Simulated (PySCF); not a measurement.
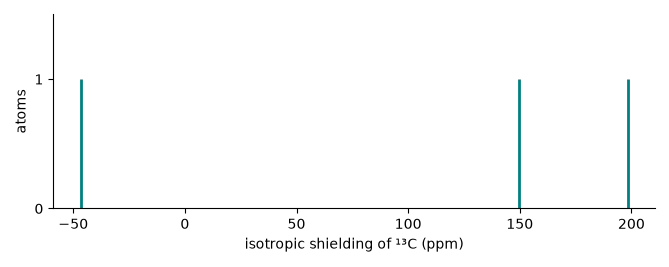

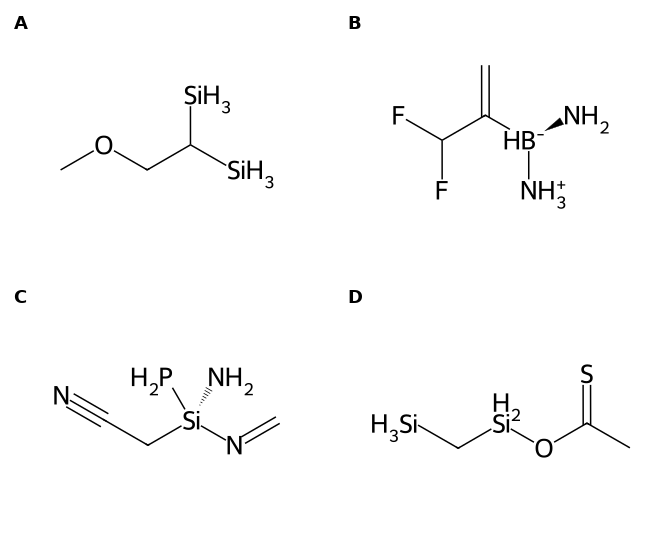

The sticks are computed shieldings of one of the molecules, for one fixed geometry (GFN2-xTB) with near-equal lines merged to their mean. Low shielding means a high chemical shift. Method: GIAO PBE0/pcSseg-1 NMR shielding, non-relativistic, gas phase (PySCF 2.14.0).

Match the spectrum to a structure.

Answer. D, `CC(=S)O[SiH2]C[SiH3]`. Its 3 C atoms give lines at −46.7, 149.8, 198.3 ppm.

The geometry is semi-empirical. Around B, P, Si such bond lengths and angles can be off by a tenth of an ångström or more and by several degrees, and values that hang on the shape move with them.

Timing: 4 timed runs behind this (PBE0/pcSseg-1 NMR shielding; inputs of 16 to 18 atoms) needed 27 to 44 s of wall time each, on one thread of Arm Neoverse V1. The hosts were shared with other jobs.
